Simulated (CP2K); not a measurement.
# AlNH2ClF (SMILES [NH2][Al]([F])[Cl]): BLYP-D3(BJ)/DZVP-MOLOPT-SR-GTH (core potential)

Aim: the energy change on altering one bond length of AlNH2ClF at BLYP-D3(BJ)/DZVP-MOLOPT-SR-GTH (core potential), from 2 runs. 

The results are computed with CP2K 2026.2.

## Step 1: The molecule

The species is AlNH2ClF (6 atoms), meant as a singlet with charge 0. SMILES: `[NH2][Al]([F])[Cl]`. The coordinates come from a PBE0-D4/def2-TZVP relaxation.

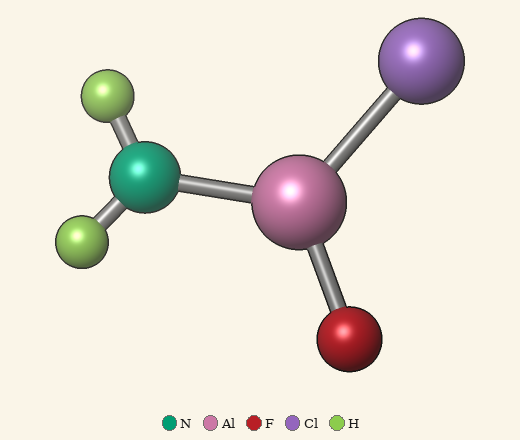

Viewed from a chosen angle; nitrogen teal, aluminium pink, fluorine red, chlorine purple, hydrogen green.

## Step 2: A single-point energy at BLYP-D3(BJ)/DZVP-MOLOPT-SR-GTH (core potential)

molecule.xyz

```xyz
6

N     -0.112300     0.982600    -0.025800
Al     0.152500    -0.739100     0.092300
F      1.041800    -1.345500     1.331100
Cl    -0.641100    -2.049400    -1.313600
H      0.246300     1.661500     0.624800
H     -0.645100     1.426000    -0.754900
```

mol.inp

```
&GLOBAL
  PROJECT_NAME mol
  RUN_TYPE ENERGY
  PRINT_LEVEL MEDIUM
&END GLOBAL
&FORCE_EVAL
  METHOD QUICKSTEP
  &DFT
    BASIS_SET_FILE_NAME BASIS_MOLOPT
    POTENTIAL_FILE_NAME GTH_POTENTIALS
    CHARGE 0
    MULTIPLICITY 1
    &QS
      METHOD GPW
      EPS_DEFAULT 1.0E-10
    &END QS
    # real-space grids
    &MGRID
      CUTOFF 400
      REL_CUTOFF 50
      NGRIDS 4
    &END MGRID
    # isolated system
    &POISSON
      PERIODIC NONE
      POISSON_SOLVER WAVELET
    &END POISSON
    &SCF
      SCF_GUESS ATOMIC
      EPS_SCF 1.0E-06
      MAX_SCF 100
      ADDED_MOS 10
      &DIAGONALIZATION
        ALGORITHM STANDARD
      &END DIAGONALIZATION
      &MIXING
        METHOD BROYDEN_MIXING
        ALPHA 0.4
        NBUFFER 4
      &END MIXING
    &END SCF
    &XC
      &XC_FUNCTIONAL BLYP
      &END XC_FUNCTIONAL
      &VDW_POTENTIAL
        POTENTIAL_TYPE PAIR_POTENTIAL
        &PAIR_POTENTIAL
          TYPE DFTD3(BJ)
          PARAMETER_FILE_NAME dftd3.dat
          REFERENCE_FUNCTIONAL BLYP
          R_CUTOFF 15
        &END PAIR_POTENTIAL
      &END VDW_POTENTIAL
    &END XC
    # extra output
    &PRINT
      &MOMENTS
        PERIODIC F
        REFERENCE COM
        MAX_MOMENT 1
      &END MOMENTS
      &MO ON
        ENERGIES T
        OCCUPATION_NUMBERS T
        NDIGITS 6
        &EACH
          QS_SCF 0
        &END EACH
        ADD_LAST NUMERIC
      &END MO
      &HIRSHFELD OFF
      &END HIRSHFELD
    &END PRINT
  &END DFT
  &SUBSYS
    # vacuum box
    &CELL
      ABC [angstrom] 13.7 13.7 13.7
      PERIODIC NONE
    &END CELL
    &TOPOLOGY
      COORD_FILE_NAME molecule.xyz
      COORD_FILE_FORMAT XYZ
      &CENTER_COORDINATES
      &END CENTER_COORDINATES
    &END TOPOLOGY
    &KIND N
      BASIS_SET DZVP-MOLOPT-SR-GTH-q5
      POTENTIAL GTH-BLYP-q5
    &END KIND
    &KIND Al
      BASIS_SET DZVP-MOLOPT-SR-GTH-q3
      POTENTIAL GTH-BLYP-q3
    &END KIND
    &KIND F
      BASIS_SET DZVP-MOLOPT-SR-GTH-q7
      POTENTIAL GTH-BLYP-q7
    &END KIND
    &KIND Cl
      BASIS_SET DZVP-MOLOPT-SR-GTH-q7
      POTENTIAL GTH-BLYP-q7
    &END KIND
    &KIND H
      BASIS_SET DZVP-MOLOPT-SR-GTH-q1
      POTENTIAL GTH-BLYP-q1
    &END KIND
  &END SUBSYS
&END FORCE_EVAL
```

Command:

```bash
$ OMP_NUM_THREADS=1 cp2k.psmp -i mol.inp > mol.out 2>&1
```

Output (excerpt; [...] marks lines left out):

```text
CP2K| version string:                                       CP2K version 2026.2
[...]
 GLOBAL| Method name                                                        CP2K
[...]
 GLOBAL| Run type                                                         ENERGY
[...]
 DFT| Spin restricted Kohn-Sham (RKS) calculation                            RKS
 DFT| Multiplicity                                                             1
[...]
 DFT| Charge                                                                   0
[...]
 FUNCTIONAL| BECKE88:
 FUNCTIONAL| LYP:
[...]
 QS| Method:                                                                 GPW
[...]
 QS| Density cutoff [a.u.]:                                                200.0
[...]
 QS| Relative density cutoff [a.u.]:                                        25.0
[...]
                             - Atoms:                                          6
[...]
                             - Spherical basis functions:                     62
[...]
 Number of electrons:                                                         24
[...]
     1 NoMix/Diag. 0.40E+00   13.7     1.37546504       -52.0988870785 -5.21E+01
[...]
    34 Broy./Diag. 0.40E+00   14.1     0.00000089       -52.5123966334 -1.37E-06
  *** SCF run converged in    34 steps ***
[...]
  Overlap energy of the core charge distribution:               0.00000021939043
  Self energy of the core charge distribution:               -131.74810080109944
  Core Hamiltonian energy:                                     35.69014170325686
  Hartree energy:                                              55.20145345967586
  Exchange-correlation energy:                                -11.64746811052996
  Dispersion energy:                                           -0.00842310411401
  Total energy:                                               -52.51239663342027
[...]
                     Mulliken Population Analysis
 #  Atom  Element  Kind  Atomic population                           Net charge
       1     N        1          5.368080                             -0.368080
       2     Al       2          2.119826                              0.880174
       3     F        3          7.429371                             -0.429371
       4     Cl       4          7.279468                             -0.279468
       5     H        5          0.901435                              0.098565
       6     H        5          0.901820                              0.098180
 # Total charge                             24.000000                 -0.000000
[...]
  Dipole moment [Debye]
    X= -0.4943872E+00 Y=  0.2226021E+01 Z= -0.3892891E+00  Total=      2.3132521
 ENERGY| Total FORCE_EVAL ( QS ) energy [hartree]            -52.512396633420273
[...]
```

It took 6.8 min on 1 thread of Intel Xeon at 2.70GHz, shared host; peak memory 3.1 GiB.

## Step 3: The distorted shape, same level

job.inp

```
&GLOBAL
  PROJECT job
  RUN_TYPE ENERGY
  PRINT_LEVEL MEDIUM
&END GLOBAL

&FORCE_EVAL
  METHOD QS
  &DFT
    BASIS_SET_FILE_NAME BASIS_MOLOPT
    POTENTIAL_FILE_NAME GTH_POTENTIALS
    &QS
      METHOD GPW
      EPS_DEFAULT 1.0E-10
    &END QS
    &MGRID
      CUTOFF 400
      REL_CUTOFF 50
      NGRIDS 4
    &END MGRID
    &POISSON
      PERIODIC NONE
      POISSON_SOLVER WAVELET
    &END POISSON
    &SCF
      SCF_GUESS ATOMIC
      EPS_SCF 1.0E-06
      MAX_SCF 50
      &OT
        MINIMIZER DIIS
        PRECONDITIONER FULL_ALL
      &END OT
      &OUTER_SCF
        EPS_SCF 1.0E-06
        MAX_SCF 5
      &END OUTER_SCF
    &END SCF
    &XC
      &XC_FUNCTIONAL BLYP
      &END XC_FUNCTIONAL
      &VDW_POTENTIAL
        POTENTIAL_TYPE PAIR_POTENTIAL
        &PAIR_POTENTIAL
          TYPE DFTD3(BJ)
          PARAMETER_FILE_NAME dftd3.dat
          REFERENCE_FUNCTIONAL BLYP
          R_CUTOFF 15
        &END PAIR_POTENTIAL
      &END VDW_POTENTIAL
    &END XC
    &PRINT
      &MOMENTS
        PERIODIC F
        REFERENCE COM
        MAX_MOMENT 1
      &END MOMENTS
      &MO_CUBES
        NLUMO 5
        NHOMO -1
        WRITE_CUBE F
      &END MO_CUBES
      &HIRSHFELD OFF
      &END HIRSHFELD
    &END PRINT
  &END DFT
  &SUBSYS
    &CELL
      ABC 14.1 14.1 14.1
      PERIODIC NONE
    &END CELL
    &COORD
      UNIT bohr
      N     -0.5510744     1.2153188    -0.6635395
      Al    -0.0506749    -2.0382227    -0.4403629
      F      1.6298585    -3.1841526     1.9006298
      Cl    -1.5503615    -4.5143308    -3.0971288
      H      0.4654395     3.1397800     1.1807009
      H     -1.5579205     2.0532233    -2.0413389
    &END COORD
    &TOPOLOGY
      &CENTER_COORDINATES
      &END CENTER_COORDINATES
    &END TOPOLOGY
    &KIND N
      BASIS_SET DZVP-MOLOPT-SR-GTH-q5
      POTENTIAL GTH-BLYP-q5
    &END KIND
    &KIND Al
      BASIS_SET DZVP-MOLOPT-SR-GTH-q3
      POTENTIAL GTH-BLYP-q3
    &END KIND
    &KIND F
      BASIS_SET DZVP-MOLOPT-SR-GTH-q7
      POTENTIAL GTH-BLYP-q7
    &END KIND
    &KIND Cl
      BASIS_SET DZVP-MOLOPT-SR-GTH-q7
      POTENTIAL GTH-BLYP-q7
    &END KIND
    &KIND H
      BASIS_SET DZVP-MOLOPT-SR-GTH-q1
      POTENTIAL GTH-BLYP-q1
    &END KIND
  &END SUBSYS
&END FORCE_EVAL
```

Command:

```bash
$ OMP_NUM_THREADS=1 cp2k.psmp -i job.inp > job.out 2>&1
```

Output (excerpt; [...] marks lines left out):

```text
CP2K| version string:                                       CP2K version 2026.2
[...]
 GLOBAL| Method name                                                        CP2K
[...]
 GLOBAL| Run type                                                         ENERGY
[...]
 DFT| Spin restricted Kohn-Sham (RKS) calculation                            RKS
 DFT| Multiplicity                                                             1
[...]
 DFT| Charge                                                                   0
[...]
 FUNCTIONAL| BECKE88:
 FUNCTIONAL| LYP:
[...]
 QS| Method:                                                                 GPW
[...]
 QS| Density cutoff [a.u.]:                                                200.0
[...]
 QS| Relative density cutoff [a.u.]:                                        25.0
[...]
                             - Atoms:                                          6
[...]
                             - Spherical basis functions:                     62
[...]
 Number of electrons:                                                         24
[...]
     1 OT DIIS     0.15E+00   11.7     0.15609149       -51.1193155257 -5.11E+01
[...]
    31 OT DIIS     0.15E+00    8.6     0.00000093       -52.4316742714 -1.13E-10
  *** SCF run converged in    31 steps ***
[...]
  Overlap energy of the core charge distribution:               0.00000011344729
  Self energy of the core charge distribution:               -131.74810080109944
  Core Hamiltonian energy:                                     35.32610578332047
  Hartree energy:                                              55.51337844417197
  Exchange-correlation energy:                                -11.51384963478517
  Dispersion energy:                                           -0.00920817644906
  Total energy:                                               -52.43167427139393
[...]
  Dipole moment [Debye]
    X= -0.3847054E+00 Y=  0.2456785E+01 Z= -0.1819000E+00  Total=      2.4933671
[...]
 HOMO - LUMO gap [eV] :    4.099145
 ENERGY| Total FORCE_EVAL ( QS ) energy [hartree]            -52.431674271393931
[...]
```

Wall time 4.8 min (1 thread of Intel Xeon at 2.70GHz, shared host); peak memory 2 GiB.

## Step 4: What came out

Level: BLYP-D3(BJ)/DZVP-MOLOPT-SR-GTH (core potential).

| quantity | value |
| --- | --- |
| first shape: total energy | -52.51240 Eh |
| first shape: dipole moment | 2.31 D |
| first shape: HOMO energy | -6.45 eV |
| first shape: LUMO energy | -1.21 eV |
| first shape: HOMO–LUMO gap | 5.24 eV |
| first shape: dispersion energy | -22.11 kJ/mol |
| distorted shape: total energy | -52.43167 Eh |
| distorted shape: dipole moment | 2.49 D |
| distorted shape: HOMO energy | -6.24 eV |
| distorted shape: LUMO energy | -2.14 eV |
| distorted shape: HOMO–LUMO gap | 4.10 eV |
| distorted shape: dispersion energy | -24.18 kJ/mol |
| energy change with the N1–H5 bond stretched from 1.006 to 1.510 Å | 2.197 eV |

With the N1–H5 bond stretched from 1.006 to 1.510 Å the energy rises by 2.20 eV (51 kcal/mol). The first shape isn't relaxed at this level, so the change isn't measured from a minimum.
